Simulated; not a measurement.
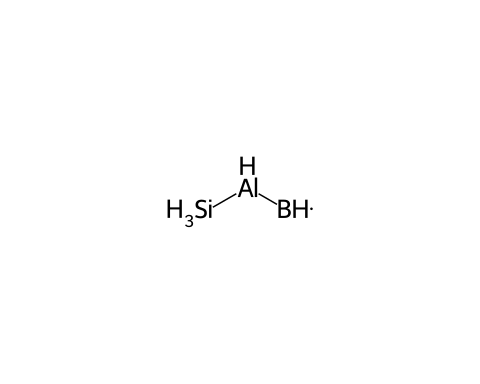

Simulated data, not a measurement (program: the program).

2D structure. Charge 0, doublet.

Q: Write the SMILES.

A: [BH][AlH][SiH3]

Q: What is the molecular formula?

A: AlBH5Si.

Q: An optimisation with PBE0-D4/def2-TZVP gave a structure of which point group?

A: Cs.

Timing: the PBE0-D4/def2-TZVP relaxation behind this (8 atoms in its input) needed 73 s of wall time on 2 threads of Arm Neoverse V2. The host was shared, and the program was a development build.
